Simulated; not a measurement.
# VRhO4: a trial structure relaxed

Aim: relax VRhO4 from this start, BPO4 type (I-4, No. 82), and see where it ends.

Method: DFT PBE, scalar-relativistic, plane waves, PAW.

### 1 The structure to begin with

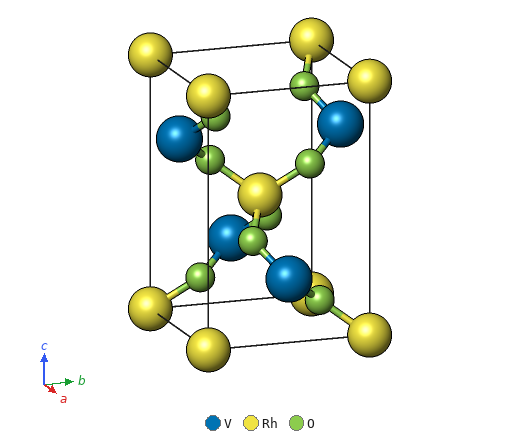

The starting structure, seen slightly off an axis (vanadium blue, rhodium yellow, oxygen green). Atoms on the faces are drawn again on the opposite ones. The cell drawn here is the conventional one.

Structure file:

```
V Rh O
1.0
    -2.24335    2.24335    3.43856
     2.24335   -2.24335    3.43856
     2.24335    2.24335   -3.43856
V Rh O
1 1 4
Cartesian
  0.0000 2.2434 1.7193
  0.0000 0.0000 0.0000
  0.6192 1.1665 0.9009
  -1.0768 1.6242 2.5377
  1.6242 1.0768 4.3395
  3.3202 0.6192 -0.9009
```

### 2 A first look at the start

input.yaml reads:

```yaml
crystal:
  lattice:
    - [-2.2433516716, 2.2433516716, 3.4385630423]
    - [2.2433516716, -2.2433516716, 3.4385630423]
    - [2.2433516716, 2.2433516716, -3.4385630423]
  atoms:
    - { symbol: V, position: [0.75, 0.25, 0.5], spin: 2.0 }
    - { symbol: Rh, position: [0.0, 0.0, 0.0], spin: 1.0 }
    - { symbol: O, position: [0.391, 0.269, 0.398] }
    - { symbol: O, position: [0.731, 0.129, 0.122] }
    - { symbol: O, position: [0.871, 0.993, 0.602] }
    - { symbol: O, position: [0.007, 0.609, 0.878] }
basis:
  ecutwfc: 420
kpoints:
  mp_grid: { grid: [6, 6, 6] }
hamiltonian:
  xc: pbe
scf:
  occupations: { method: gaussian, width: 0.1 }
  lower_state_search: "off"
output:
  forces: true
  stress: true
  eigenvalues: true
  populations: true
magnetization:
  spin_polarized: true
```

On the command line:

```sh
$ dft run input.yaml --threads 1 --pin off --max-ram 2560MiB --backend cpu --events-out ev --progress --plain --runs-dir out
```

Log, cut to the lines that bear on the results:

```text
Warning: RAYON_NUM_THREADS=1 ignored (pool sized by the plan → 1); use --threads N
[...]
Pseudopotentials: kind: paw
Pseudopotential: V, paw, valence charge 13, recommended cutoff 420 eV (normal), V.paw
Pseudopotential: Rh, paw, valence charge 17, recommended cutoff 420 eV (normal), Rh.paw
Pseudopotential: O, paw, valence charge 6, recommended cutoff 420 eV (normal), O.paw
Functional definition: PBE
[...]
Crystal: 6 atoms, lattice volume = 69.220 Å³
Basis set: ecut = 420 eV, 1339 PW (Γ), exchange–correlation on 64×64×64 points (8 copies of the dense FFT grid, shifted against one another)
Bands: 35, of which v1, the nominal top of the filled ones, is band 27 counted from 1 (26 counted from 0)
Symmetry: 4 space group operations
Space group: I-4 (ITA 82), of the structure as read, at distance tolerance 4.1e-5 Å
[...]
WARN: the starting moments were not kept: the SCF closed with an absolute magnetisation of 5.8e-6 μB, where they sum to 3 μB in size (2 sites). That is at most 0.1 of that sum. Measured as dr2_m measures the in/out step, that magnetisation stands 1.0e-11 eV from none, at or under the [...]
--- Forces (eV/Å), atoms counted from 1 ---
  atom   1  V      0.00000000    -0.00000000     0.00000000
  atom   2  Rh    -0.00000000     0.00000000     0.00000000
  atom   3  O     13.11413010     0.20887319    -0.02884044
  atom   4  O      0.20887319   -13.11413010     0.02884044
  atom   5  O    -13.11413010    -0.20887319    -0.02884044
  atom   6  O     -0.20887319    13.11413010     0.02884044
[...]
--- Stress (GPa, compression-positive) ---
      172.138809       0.000002       0.000000
       -0.000002     172.138809       0.000000
        0.000000       0.000000     159.885499
  P = ⅓ Tr σ = 168.0544 GPa (1680.544 kbar)
--- Band table (eV; the first three rows and the last of 72) ---
[...]
--- Löwdin populations: 6 sites ---
  site symbol       q [e]    m [muB]
     0      V     12.0519    -0.0000
     1     Rh     15.5916     0.0000
     2      O      6.4955     0.0000
     3      O      6.4955     0.0000
     4      O      6.4955     0.0000
     5      O      6.4955     0.0000
  spilling = 0.006938 (of n_electrons = 54.000000)
```

Wall time 33 s (1 thread of Arm Neoverse V2, shared host); peak memory 0.4 GiB.

By site:

| atom | Löwdin electrons |
| --- | --- |
| V1 | 12.05 |
| Rh2 | 15.59 |
| O3 | 6.50 |
| O4 | 6.50 |
| O5 | 6.50 |
| O6 | 6.50 |

The Löwdin counts miss 0.37 of the 54 electrons, which the atomic orbitals do not span, so they are no charges.

From the probe: pressure 168.1 GPa, largest force 13.12 eV/Å, gap on this mesh none (metal). Stress or forces are large, so a loose relaxation on a coarse mesh comes first.

(Continued in part 2 of 3.)
